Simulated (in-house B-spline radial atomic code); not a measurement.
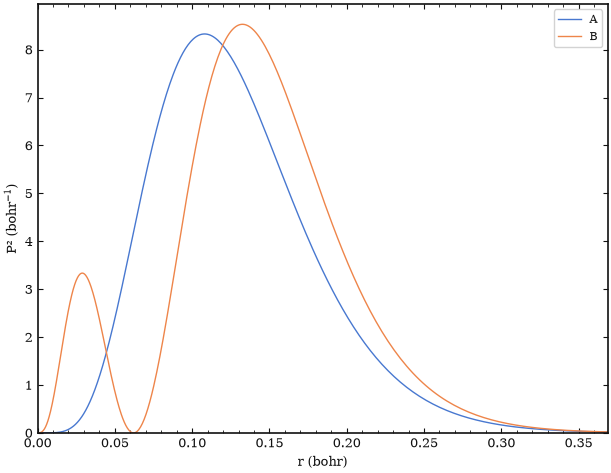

The Pu⁶⁷⁺ ion; electrons: [Ar] 3d9 (high spin). Computed with an in-house B-spline radial code: scalar-relativistic (spin-free one-electron X2C) HSE06, spin-polarised, spherical density, exact exchange averaged over the configuration, Fermi nucleus, basis-set limit. Radial functions and radii carry no picture-change correction.

```
Z = 94
electrons = 27.0
configuration = [Ar] 3d9
hamiltonian = x2c
method = hse06
spin_polarised = True
nucleus = fermi
rms_radius = 5.8948
mass_number = 244
atomic_mass = 244.064204401
speed_of_light = 137.035999084
exact_exchange = averaged over the configuration
```

The run was one of a batch (task.json lists them), launched with:
```bash
python run_scf.py task.json out
```

The plot shows the radial probability densities P² of 3d up and 3p up.

**Which curve belongs to which orbital?**

A is 3d up; B is 3p up. 3d up: outer maximum at 0.108 bohr, ⟨r⟩ = 0.129 bohr, 0 nodes, eigenvalue −8028 eV; 3p up: outer maximum at 0.133 bohr, ⟨r⟩ = 0.142 bohr, 1 node, eigenvalue −8959 eV.

Run time: the run behind this took 0.55 s on one thread (processor not recorded).
